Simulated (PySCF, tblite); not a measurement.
# C17H15+, a complex of two parts as drawn: infrared bands, NMR shifts and interaction energy, part 3 of 4

tblite 0.8.0 and PySCF 2.14.0. Atoms count from 0, parts from 1. Earlier steps stand in the parts before.

### Step 5. Interaction energy: PBE0-D3(BJ)/def2-SVP

What the job is given:

```
{"job": {"kind": "inter", "xc": "PBE0", "basis": "def2-SVP", "disp": "d3bj", "pairs": false}, "charge": 1, "multiplicity": 1, "parts": [{"atoms": "0-17", "charge": 0, "multiplicity": 1}, {"atoms": "18-31", "charge": 1, "multiplicity": 1}]}
C      2.241482     0.844496     0.525517
C      1.937459    -0.098418    -0.389707
C      0.545030    -0.426121    -0.302627
C     -0.079266    -1.361404    -1.124994
C     -1.413041    -1.731283    -1.140117
C     -2.454752    -1.264797    -0.339598
C     -2.423506    -0.323773     0.677960
C     -1.342276     0.414627     1.157884
C     -0.029934     0.377994     0.735625
C      1.053439     1.204921     1.332363
H      3.209436     1.279388     0.695935
H      2.612743    -0.547405    -1.094297
H      0.566035    -1.850312    -1.845129
H     -1.686211    -2.481242    -1.872064
H     -3.424547    -1.704185    -0.539260
H     -3.369869    -0.131057     1.167419
H     -1.557529     1.102928     1.966611
H      0.836406     2.280566     1.293662
C      2.521202     1.613012     3.356241
C      1.292202     0.915700     2.871242
C      0.182043     1.416876     3.733159
C     -0.227839     2.696356     3.759437
C      0.397386     3.797462     3.092758
C      1.732811     3.907682     2.872090
C      2.706822     2.940211     3.273889
H      3.302814     0.987536     3.762061
H      1.403032    -0.165011     2.983171
H     -0.311052     0.685246     4.357416
H     -1.101962     2.943715     4.347468
H     -0.228916     4.657006     2.893061
H      2.115100     4.849374     2.501485
H      3.672746     3.340248     3.552174
```

Level: PBE0-D3(BJ)/def2-SVP interaction energy, counterpoise and uncorrected, gas phase.

The program printed:

```text
part 1, own basis, geometry of the cluster
coarse grid: 15824 points
cycle   1  E = -384.9569091629  dE =  1.760e+00  |g| = 3.690e-01  |ddm| = 5.393e+00
cycle   2  E = -384.8823323580  dE =  7.458e-02  |g| = 5.971e-01  |ddm| = 1.399e+00
cycle   3  E = -384.9865289704  dE = -1.042e-01  |g| = 2.147e-01  |ddm| = 1.016e+00
cycle   4  E = -385.0017591858  dE = -1.523e-02  |g| = 3.214e-02  |ddm| = 3.136e-01
cycle   5  E = -385.0019694611  dE = -2.103e-04  |g| = 1.849e-02  |ddm| = 6.224e-02
cycle   6  E = -385.0020594186  dE = -8.996e-05  |g| = 4.260e-03  |ddm| = 2.664e-02
cycle   7  E = -385.0020639288  dE = -4.510e-06  |g| = 1.557e-03  |ddm| = 6.984e-03
final grid: 155056 points
cycle   8  E = -385.0613003488  dE = -3.337e-05  |g| = 7.167e-03  |ddm| = 4.145e-02
cycle   9  E = -385.0612957609  dE =  4.588e-06  |g| = 8.219e-03  |ddm| = 2.204e-02
cycle  10  E = -385.0613145221  dE = -1.876e-05  |g| = 2.061e-03  |ddm| = 1.335e-02
cycle  11  E = -385.0613158391  dE = -1.317e-06  |g| = 2.762e-04  |ddm| = 3.097e-03
cycle  12  E = -385.0613158570  dE = -1.789e-08  |g| = 1.295e-04  |ddm| = 5.648e-04
cycle  13  E = -385.0613158611  dE = -4.129e-09  |g| = 2.535e-05  |ddm| = 1.609e-04
cycle  14  E = -385.0613158612  dE = -1.066e-10  |g| = 1.489e-05  |ddm| = 4.679e-05
converged SCF energy = -385.0613158612

part 2, own basis, geometry of the cluster
coarse grid: 11944 points
cycle   1  E = -269.9910970705  dE =  1.262e+00  |g| = 2.576e-01  |ddm| = 4.163e+00
cycle   2  E = -269.9237508069  dE =  6.735e-02  |g| = 5.422e-01  |ddm| = 8.995e-01
cycle   3  E = -270.0142580729  dE = -9.051e-02  |g| = 3.297e-02  |ddm| = 6.088e-01
cycle   4  E = -270.0142895911  dE = -3.152e-05  |g| = 3.290e-02  |ddm| = 6.851e-02
cycle   5  E = -270.0145755525  dE = -2.860e-04  |g| = 5.256e-03  |ddm| = 3.717e-02
cycle   6  E = -270.0145816818  dE = -6.129e-06  |g| = 2.268e-03  |ddm| = 8.174e-03
final grid: 116064 points
cycle   7  E = -270.0572467676  dE = -2.605e-05  |g| = 7.153e-03  |ddm| = 2.652e-02
cycle   8  E = -270.0572396805  dE =  7.087e-06  |g| = 8.759e-03  |ddm| = 1.792e-02
cycle   9  E = -270.0572603507  dE = -2.067e-05  |g| = 1.985e-03  |ddm| = 1.130e-02
cycle  10  E = -270.0572615449  dE = -1.194e-06  |g| = 3.677e-04  |ddm| = 2.592e-03
cycle  11  E = -270.0572615783  dE = -3.339e-08  |g| = 1.594e-04  |ddm| = 5.737e-04
cycle  12  E = -270.0572615854  dE = -7.076e-09  |g| = 2.888e-05  |ddm| = 1.829e-04
cycle  13  E = -270.0572615856  dE = -1.731e-10  |g| = 1.575e-05  |ddm| = 4.706e-05
converged SCF energy = -270.0572615856

part 1, own basis, relaxed alone
coarse grid: 15824 points
cycle   1  E = -385.0003014917  dE =  1.876e+00  |g| = 3.716e-01  |ddm| = 5.504e+00
cycle   2  E = -384.9748476161  dE =  2.545e-02  |g| = 4.733e-01  |ddm| = 1.241e+00
cycle   3  E = -385.0323913254  dE = -5.754e-02  |g| = 1.847e-01  |ddm| = 7.938e-01
cycle   4  E = -385.0434539479  dE = -1.106e-02  |g| = 3.382e-02  |ddm| = 2.730e-01
cycle   5  E = -385.0437626886  dE = -3.087e-04  |g| = 1.381e-02  |ddm| = 6.052e-02
cycle   6  E = -385.0438103047  dE = -4.762e-05  |g| = 2.997e-03  |ddm| = 1.781e-02
cycle   7  E = -385.0438125301  dE = -2.225e-06  |g| = 5.655e-04  |ddm| = 3.941e-03
final grid: 155056 points
cycle   8  E = -385.1019293541  dE = -3.445e-05  |g| = 7.196e-03  |ddm| = 5.331e-02
cycle   9  E = -385.1019287468  dE =  6.073e-07  |g| = 7.492e-03  |ddm| = 2.183e-02
cycle  10  E = -385.1019440544  dE = -1.531e-05  |g| = 1.505e-03  |ddm| = 1.245e-02
cycle  11  E = -385.1019446576  dE = -6.032e-07  |g| = 3.193e-04  |ddm| = 2.164e-03
cycle  12  E = -385.1019446792  dE = -2.160e-08  |g| = 1.883e-04  |ddm| = 6.352e-04
cycle  13  E = -385.1019446904  dE = -1.118e-08  |g| = 2.991e-05  |ddm| = 2.658e-04
cycle  14  E = -385.1019446906  dE = -1.954e-10  |g| = 1.621e-05  |ddm| = 5.481e-05
converged SCF energy = -385.1019446906

part 2, own basis, relaxed alone
coarse grid: 11944 points
cycle   1  E = -270.0978952483  dE =  1.282e+00  |g| = 1.163e-01  |ddm| = 4.452e+00
cycle   2  E = -270.1031150013  dE = -5.220e-03  |g| = 1.306e-02  |ddm| = 5.518e-01
cycle   3  E = -270.1031694368  dE = -5.444e-05  |g| = 4.701e-03  |ddm| = 4.223e-02
cycle   4  E = -270.1031745577  dE = -5.121e-06  |g| = 1.576e-03  |ddm| = 7.078e-03
final grid: 116064 points
cycle   5  E = -270.1439358573  dE = -2.499e-05  |g| = 5.783e-03  |ddm| = 3.476e-02
cycle   6  E = -270.1439322402  dE =  3.617e-06  |g| = 6.748e-03  |ddm| = 1.363e-02
cycle   7  E = -270.1439448767  dE = -1.264e-05  |g| = 1.779e-03  |ddm| = 8.770e-03
cycle   8  E = -270.1439458808  dE = -1.004e-06  |g| = 1.931e-04  |ddm| = 2.215e-03
cycle   9  E = -270.1439458904  dE = -9.606e-09  |g| = 4.871e-05  |ddm| = 2.745e-04
cycle  10  E = -270.1439458908  dE = -4.648e-10  |g| = 2.495e-05  |ddm| = 6.853e-05
converged SCF energy = -270.1439458908

cluster
final grid: 271120 points
cycle   1  E = -655.1589972251  dE = -2.671e-01  |g| = 6.076e-01  |ddm| = 2.919e+00
cycle   2  E = -654.5581537633  dE =  6.008e-01  |g| = 1.422e+00  |ddm| = 3.079e+00
cycle   3  E = -655.2549173483  dE = -6.968e-01  |g| = 2.231e-01  |ddm| = 2.281e+00
cycle   4  E = -655.2687399259  dE = -1.382e-02  |g| = 8.525e-02  |ddm| = 4.540e-01
cycle   5  E = -655.2701164814  dE = -1.377e-03  |g| = 4.906e-02  |ddm| = 1.932e-01
cycle   6  E = -655.2707914962  dE = -6.750e-04  |g| = 1.239e-02  |ddm| = 8.432e-02
cycle   7  E = -655.2708333863  dE = -4.189e-05  |g| = 4.682e-03  |ddm| = 2.187e-02
cycle   8  E = -655.2708393312  dE = -5.945e-06  |g| = 1.336e-03  |ddm| = 7.683e-03
cycle   9  E = -655.2708398763  dE = -5.451e-07  |g| = 5.704e-04  |ddm| = 2.702e-03
cycle  10  E = -655.2708399720  dE = -9.574e-08  |g| = 1.921e-04  |ddm| = 1.028e-03
cycle  11  E = -655.2708399830  dE = -1.102e-08  |g| = 9.600e-05  |ddm| = 4.095e-04
cycle  12  E = -655.2708399841  dE = -1.100e-09  |g| = 7.591e-05  |ddm| = 2.177e-04
cycle  13  E = -655.2708399859  dE = -1.756e-09  |g| = 1.358e-05  |ddm| = 1.215e-04
cycle  14  E = -655.2708399859  dE = -4.525e-11  |g| = 5.952e-06  |ddm| = 2.493e-05
converged SCF energy = -655.2708399859

part 1 in the basis of the cluster
final grid: 271120 points
cycle   1  E = -385.0643106116  dE = -2.993e-03  |g| = 6.629e-03  |ddm| = 9.923e-01
cycle   2  E = -385.0643392906  dE = -2.868e-05  |g| = 4.708e-03  |ddm| = 7.143e-02
cycle   3  E = -385.0643403023  dE = -1.012e-06  |g| = 4.361e-03  |ddm| = 1.324e-02
cycle   4  E = -385.0643459103  dE = -5.608e-06  |g| = 1.404e-03  |ddm| = 7.835e-03
cycle   5  E = -385.0643465164  dE = -6.062e-07  |g| = 3.642e-04  |ddm| = 2.359e-03
cycle   6  E = -385.0643465548  dE = -3.840e-08  |g| = 1.014e-04  |ddm| = 6.315e-04
cycle   7  E = -385.0643465577  dE = -2.856e-09  |g| = 4.033e-05  |ddm| = 2.020e-04
cycle   8  E = -385.0643465581  dE = -4.562e-10  |g| = 1.751e-05  |ddm| = 7.898e-05
converged SCF energy = -385.0643465581

part 2 in the basis of the cluster
final grid: 271120 points
cycle   1  E = -270.0599126189  dE = -2.652e-03  |g| = 5.637e-03  |ddm| = 8.273e-01
cycle   2  E = -270.0599167789  dE = -4.160e-06  |g| = 4.670e-03  |ddm| = 3.682e-02
cycle   3  E = -270.0599205572  dE = -3.778e-06  |g| = 2.839e-03  |ddm| = 1.025e-02
cycle   4  E = -270.0599228848  dE = -2.328e-06  |g| = 8.774e-04  |ddm| = 4.271e-03
cycle   5  E = -270.0599231058  dE = -2.211e-07  |g| = 1.977e-04  |ddm| = 1.286e-03
cycle   6  E = -270.0599231154  dE = -9.591e-09  |g| = 4.636e-05  |ddm| = 2.191e-04
cycle   7  E = -270.0599231160  dE = -5.791e-10  |g| = 1.052e-05  |ddm| = 6.689e-05
converged SCF energy = -270.0599231160

Interaction energy (kcal/mol)
  counterpoise      -98.102
  uncorrected      -101.673
  dispersion part    -6.128
  deformation        79.678
  binding           -18.423

Decomposition of the uncorrected value (kcal/mol)
  electrostatic    -138.215
  Pauli             280.471
  orbital          -237.801
  dispersion         -6.128

Charge of each part in the cluster: 0.637 0.363
```

Run time: 2.4 min. Hardware: 1 thread of Arm Neoverse V2, shared host; peak memory 1.5 GiB.

Contacts at this geometry (a selection, picked against the atoms' radii; other short pairs can be missing):

```tsv
atoms	distance (Å)	kind (by distance and angle)	angle (°)
C9···C19	1.58	bonding distance	–
```

The decomposition goes in steps from the parts' own densities: electrostatics between them unchanged, then the rise on making their orbitals orthogonal (called Pauli here; it holds the exchange-correlation between the parts too, so it can be small or negative at long range), then orbital relaxation, then the dispersion term. Charges of the parts share the cluster's density out in proportion to the parts' own densities.

The SCF energies in the log hold no dispersion term; the tabulated energies do.

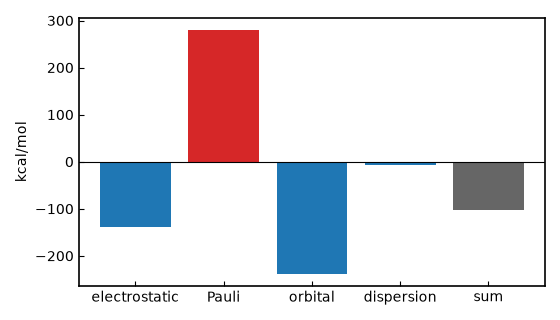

The terms of the uncorrected interaction energy.

The parts:

```tsv
part	SMILES	deformation (kcal/mol)	HOMO alone (eV)	charge in the cluster (e)
1	c1ccc2cccc-2cc1	25.45	-5.67	0.637
2	c1ccc[cH+]cc1	54.23	-13.88	0.363
```

At this geometry C9 and C19 of different parts are bonded (1.58 Å), so this energy is mostly that of cutting a chemical bond between strained fragments, not an intermolecular interaction.

### Step 6. Counterpoise and decomposition: BLYP-D3(BJ)/def2-SVP

The job, as its differences from that of step 5:

```diff
@@ -1,2 +1,2 @@
-{"job": {"kind": "inter", "xc": "PBE0", "basis": "def2-SVP", "disp": "d3bj", "pairs": false}, "charge": 1, "multiplicity": 1, "parts": [{"atoms": "0-17", "charge": 0, "multiplicity": 1}, {"atoms": "18-31", "charge": 1, "multiplicity": 1}]}
+{"job": {"kind": "inter", "xc": "BLYP", "basis": "def2-SVP", "disp": "d3bj"}, "charge": 1, "multiplicity": 1, "parts": [{"atoms": "0-17", "charge": 0, "multiplicity": 1}, {"atoms": "18-31", "charge": 1, "multiplicity": 1}]}
 C      2.241482     0.844496     0.525517
```

With the program's defaults for keys left out, this is: BLYP-D3(BJ)/def2-SVP interaction energy, counterpoise and uncorrected, gas phase.

The program printed:

```text
part 1, own basis, geometry of the cluster
coarse grid: 15824 points
cycle   1  E = -385.1469110688  dE =  1.341e+00  |g| = 5.571e-01  |ddm| = 5.956e+00
cycle   2  E = -384.7473430111  dE =  3.996e-01  |g| = 1.173e+00  |ddm| = 2.464e+00
cycle   3  E = -385.1001192300  dE = -3.528e-01  |g| = 6.292e-01  |ddm| = 2.285e+00
cycle   4  E = -385.2473358565  dE = -1.472e-01  |g| = 7.336e-02  |ddm| = 9.379e-01
cycle   5  E = -385.2464469967  dE =  8.889e-04  |g| = 9.152e-02  |ddm| = 2.160e-01
cycle   6  E = -385.2487078439  dE = -2.261e-03  |g| = 2.489e-02  |ddm| = 1.399e-01
cycle   7  E = -385.2488704957  dE = -1.627e-04  |g| = 1.121e-02  |ddm| = 4.342e-02
cycle   8  E = -385.2489117574  dE = -4.126e-05  |g| = 2.209e-03  |ddm| = 1.850e-02
cycle   9  E = -385.2489129402  dE = -1.183e-06  |g| = 8.993e-04  |ddm| = 3.498e-03
final grid: 155056 points
cycle  10  E = -385.3459339995  dE = -5.846e-05  |g| = 8.567e-03  |ddm| = 5.756e-02
cycle  11  E = -385.3459010699  dE =  3.293e-05  |g| = 1.332e-02  |ddm| = 3.093e-02
cycle  12  E = -385.3459345120  dE = -3.344e-05  |g| = 7.525e-03  |ddm| = 2.489e-02
cycle  13  E = -385.3459555458  dE = -2.103e-05  |g| = 8.824e-04  |ddm| = 1.081e-02
cycle  14  E = -385.3459557373  dE = -1.915e-07  |g| = 3.700e-04  |ddm| = 1.509e-03
cycle  15  E = -385.3459557779  dE = -4.055e-08  |g| = 8.142e-05  |ddm| = 6.229e-04
cycle  16  E = -385.3459557789  dE = -1.061e-09  |g| = 5.745e-05  |ddm| = 1.837e-04
cycle  17  E = -385.3459557799  dE = -9.991e-10  |g| = 1.596e-05  |ddm| = 8.845e-05
converged SCF energy = -385.3459557799

part 2, own basis, geometry of the cluster
coarse grid: 11944 points
cycle   1  E = -270.1560621987  dE =  9.817e-01  |g| = 3.591e-01  |ddm| = 4.439e+00
cycle   2  E = -269.8368636399  dE =  3.192e-01  |g| = 1.023e+00  |ddm| = 1.485e+00
cycle   3  E = -270.1838090213  dE = -3.469e-01  |g| = 2.046e-01  |ddm| = 1.300e+00
cycle   4  E = -270.1956973856  dE = -1.189e-02  |g| = 8.799e-02  |ddm| = 3.422e-01
cycle   5  E = -270.1974981404  dE = -1.801e-03  |g| = 4.751e-02  |ddm| = 1.383e-01
cycle   6  E = -270.1981044237  dE = -6.063e-04  |g| = 1.033e-02  |ddm| = 5.435e-02
cycle   7  E = -270.1981320981  dE = -2.767e-05  |g| = 3.057e-03  |ddm| = 1.593e-02
cycle   8  E = -270.1981344231  dE = -2.325e-06  |g| = 8.523e-04  |ddm| = 3.582e-03
final grid: 116064 points
cycle   9  E = -270.2671547325  dE = -4.500e-05  |g| = 8.006e-03  |ddm| = 3.574e-02
cycle  10  E = -270.2671314100  dE =  2.332e-05  |g| = 1.180e-02  |ddm| = 2.303e-02
cycle  11  E = -270.2671634842  dE = -3.207e-05  |g| = 5.428e-03  |ddm| = 1.773e-02
cycle  12  E = -270.2671737994  dE = -1.032e-05  |g| = 6.330e-04  |ddm| = 6.853e-03
cycle  13  E = -270.2671738957  dE = -9.633e-08  |g| = 3.117e-04  |ddm| = 1.080e-03
cycle  14  E = -270.2671739226  dE = -2.687e-08  |g| = 8.965e-05  |ddm| = 4.333e-04
cycle  15  E = -270.2671739246  dE = -2.031e-09  |g| = 4.833e-05  |ddm| = 1.625e-04
cycle  16  E = -270.2671739254  dE = -7.268e-10  |g| = 7.520e-06  |ddm| = 6.128e-05
converged SCF energy = -270.2671739254

part 1, own basis, relaxed alone
coarse grid: 15824 points
cycle   1  E = -385.1802174286  dE =  1.435e+00  |g| = 5.743e-01  |ddm| = 6.178e+00
cycle   2  E = -384.9833606737  dE =  1.969e-01  |g| = 9.664e-01  |ddm| = 2.232e+00
cycle   3  E = -385.1940719330  dE = -2.107e-01  |g| = 4.955e-01  |ddm| = 1.874e+00
cycle   4  E = -385.2843318666  dE = -9.026e-02  |g| = 6.435e-02  |ddm| = 7.384e-01
cycle   5  E = -385.2850265511  dE = -6.947e-04  |g| = 4.529e-02  |ddm| = 1.543e-01
cycle   6  E = -385.2855286782  dE = -5.021e-04  |g| = 1.225e-02  |ddm| = 6.180e-02
cycle   7  E = -385.2855695128  dE = -4.083e-05  |g| = 3.772e-03  |ddm| = 2.070e-02
cycle   8  E = -385.2855731751  dE = -3.662e-06  |g| = 8.421e-04  |ddm| = 5.184e-03
final grid: 155056 points
cycle   9  E = -385.3813134167  dE = -5.987e-05  |g| = 8.835e-03  |ddm| = 8.059e-02
cycle  10  E = -385.3812949308  dE =  1.849e-05  |g| = 1.197e-02  |ddm| = 3.161e-02
cycle  11  E = -385.3813348680  dE = -3.994e-05  |g| = 2.238e-03  |ddm| = 1.994e-02
cycle  12  E = -385.3813362294  dE = -1.361e-06  |g| = 6.640e-04  |ddm| = 3.412e-03
cycle  13  E = -385.3813363236  dE = -9.424e-08  |g| = 4.205e-04  |ddm| = 1.382e-03
cycle  14  E = -385.3813363816  dE = -5.797e-08  |g| = 1.018e-04  |ddm| = 6.340e-04
cycle  15  E = -385.3813363844  dE = -2.866e-09  |g| = 4.981e-05  |ddm| = 2.002e-04
cycle  16  E = -385.3813363852  dE = -7.768e-10  |g| = 8.009e-06  |ddm| = 6.964e-05
converged SCF energy = -385.3813363852

part 2, own basis, relaxed alone
coarse grid: 11944 points
cycle   1  E = -270.2645445576  dE =  9.785e-01  |g| = 2.412e-01  |ddm| = 4.937e+00
cycle   2  E = -270.2656414804  dE = -1.097e-03  |g| = 2.351e-01  |ddm| = 6.891e-01
cycle   3  E = -270.2816947332  dE = -1.605e-02  |g| = 4.181e-02  |ddm| = 3.151e-01
cycle   4  E = -270.2821546013  dE = -4.599e-04  |g| = 5.696e-03  |ddm| = 7.721e-02
cycle   5  E = -270.2821607487  dE = -6.147e-06  |g| = 2.098e-03  |ddm| = 7.582e-03
final grid: 116064 points
cycle   6  E = -270.3489664953  dE = -3.527e-05  |g| = 9.547e-03  |ddm| = 5.163e-02
cycle   7  E = -270.3488695609  dE =  9.693e-05  |g| = 1.956e-02  |ddm| = 3.419e-02
cycle   8  E = -270.3489856816  dE = -1.161e-04  |g| = 5.250e-03  |ddm| = 2.735e-02
cycle   9  E = -270.3489948098  dE = -9.128e-06  |g| = 5.119e-04  |ddm| = 6.598e-03
cycle  10  E = -270.3489948649  dE = -5.507e-08  |g| = 2.391e-04  |ddm| = 7.345e-04
cycle  11  E = -270.3489948801  dE = -1.519e-08  |g| = 2.034e-05  |ddm| = 2.867e-04
cycle  12  E = -270.3489948802  dE = -9.049e-11  |g| = 6.910e-06  |ddm| = 2.524e-05
converged SCF energy = -270.3489948802

cluster
final grid: 271120 points
cycle   1  E = -655.5425911231  dE = -1.747e-01  |g| = 7.555e-01  |ddm| = 3.283e+00
cycle   2  E = -651.1373856930  dE =  4.405e+00  |g| = 3.073e+00  |ddm| = 5.103e+00
cycle   3  E = -655.6497233925  dE = -4.512e+00  |g| = 5.300e-01  |ddm| = 4.322e+00
cycle   4  E = -655.7264032232  dE = -7.668e-02  |g| = 1.436e-01  |ddm| = 1.039e+00
cycle   5  E = -655.7237942913  dE =  2.609e-03  |g| = 1.722e-01  |ddm| = 4.578e-01
cycle   6  E = -655.7323266621  dE = -8.532e-03  |g| = 4.727e-02  |ddm| = 2.894e-01
cycle   7  E = -655.7330198082  dE = -6.931e-04  |g| = 1.738e-02  |ddm| = 8.416e-02
cycle   8  E = -655.7331031919  dE = -8.338e-05  |g| = 4.827e-03  |ddm| = 2.844e-02
cycle   9  E = -655.7331083163  dE = -5.124e-06  |g| = 2.640e-03  |ddm| = 9.597e-03
cycle  10  E = -655.7331104365  dE = -2.120e-06  |g| = 8.150e-04  |ddm| = 4.504e-03
cycle  11  E = -655.7331105947  dE = -1.582e-07  |g| = 3.739e-04  |ddm| = 1.328e-03
cycle  12  E = -655.7331106313  dE = -3.664e-08  |g| = 1.362e-04  |ddm| = 5.962e-04
cycle  13  E = -655.7331106361  dE = -4.834e-09  |g| = 6.191e-05  |ddm| = 2.862e-04
cycle  14  E = -655.7331106371  dE = -9.363e-10  |g| = 2.440e-05  |ddm| = 9.602e-05
converged SCF energy = -655.7331106371

part 1 in the basis of the cluster
final grid: 271120 points
cycle   1  E = -385.3497374474  dE = -3.786e-03  |g| = 7.370e-03  |ddm| = 1.074e+00
cycle   2  E = -385.3497085824  dE =  2.886e-05  |g| = 1.253e-02  |ddm| = 4.014e-02
cycle   3  E = -385.3497428952  dE = -3.431e-05  |g| = 5.790e-03  |ddm| = 2.430e-02
cycle   4  E = -385.3497541038  dE = -1.121e-05  |g| = 2.183e-03  |ddm| = 1.073e-02
cycle   5  E = -385.3497554683  dE = -1.365e-06  |g| = 8.676e-04  |ddm| = 4.035e-03
cycle   6  E = -385.3497556674  dE = -1.991e-07  |g| = 2.684e-04  |ddm| = 1.366e-03
cycle   7  E = -385.3497556853  dE = -1.793e-08  |g| = 1.178e-04  |ddm| = 4.736e-04
cycle   8  E = -385.3497556897  dE = -4.358e-09  |g| = 2.272e-05  |ddm| = 1.868e-04
cycle   9  E = -385.3497556898  dE = -1.182e-10  |g| = 9.723e-06  |ddm| = 3.854e-05
converged SCF energy = -385.3497556898

part 2 in the basis of the cluster
final grid: 271120 points
cycle   1  E = -270.2699761775  dE = -2.811e-03  |g| = 3.834e-03  |ddm| = 9.329e-01
cycle   2  E = -270.2699520364  dE =  2.414e-05  |g| = 9.311e-03  |ddm| = 2.002e-02
cycle   3  E = -270.2699785491  dE = -2.651e-05  |g| = 2.520e-03  |ddm| = 1.342e-02
cycle   4  E = -270.2699802154  dE = -1.666e-06  |g| = 1.239e-03  |ddm| = 4.839e-03
cycle   5  E = -270.2699806836  dE = -4.682e-07  |g| = 2.954e-04  |ddm| = 1.642e-03
cycle   6  E = -270.2699807010  dE = -1.741e-08  |g| = 1.546e-04  |ddm| = 4.897e-04
cycle   7  E = -270.2699807077  dE = -6.617e-09  |g| = 3.078e-05  |ddm| = 1.891e-04
cycle   8  E = -270.2699807079  dE = -2.618e-10  |g| = 6.055e-06  |ddm| = 4.153e-05
converged SCF energy = -270.2699807079

Interaction energy (kcal/mol)
  counterpoise      -83.468
  uncorrected       -87.622
  dispersion part   -12.325
  deformation        72.979
  binding           -10.489

Decomposition of the uncorrected value (kcal/mol)
  electrostatic    -133.495
  Pauli             287.386
  orbital          -229.188
  dispersion        -12.325

Charge of each part in the cluster: 0.613 0.387
```

Run time: 2.7 min. Hardware: 1 thread of Arm Neoverse V2, shared host; peak memory 1.4 GiB.

Counterpoise interaction energy: -83.47 kcal/mol.

At this geometry C9 and C19 of different parts are bonded (1.58 Å), so this energy is mostly that of cutting a chemical bond between strained fragments, not an intermolecular interaction.

[end of part 3 of 4]
